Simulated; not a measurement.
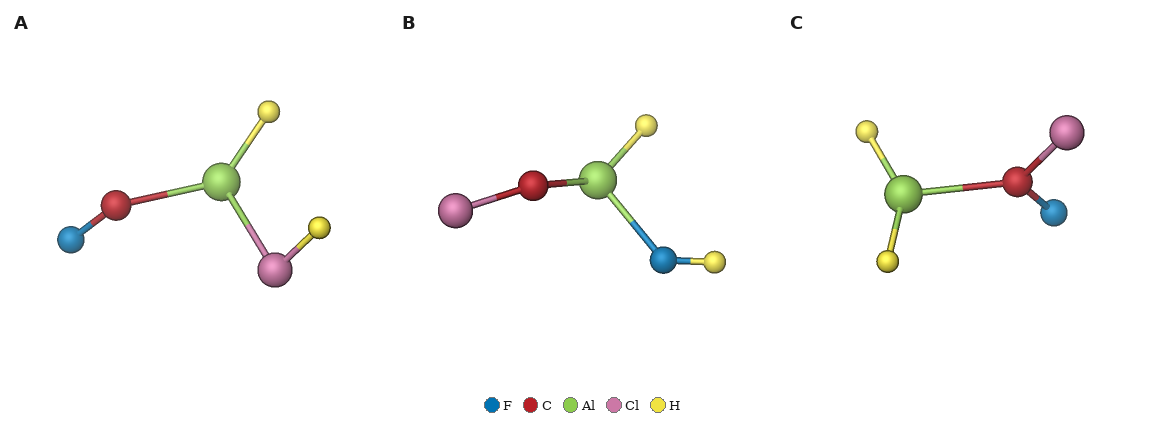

3 stationary structures of one formula. The species has charge +1 and is a spin singlet. Geometries: PBE0-D4/def2-TZVP. Electronic energies: ωB97M-V/def2-TZVPP, without zero-point energy. No frequency run is at hand to confirm each as a minimum.

Rank them by energy, lowest first.

C is lowest (Cs); B lies 1.107 eV above it (C1), A lies 1.688 eV above it (C1).

Run times: 3 timed runs behind this (wB97M-V/def2-TZVPP; inputs of 6 atoms) took 4.6 to 13 s of wall time each, on 2 threads of Intel Xeon Platinum 8488C. The hosts were shared, so the times are rough. The program was a development build.
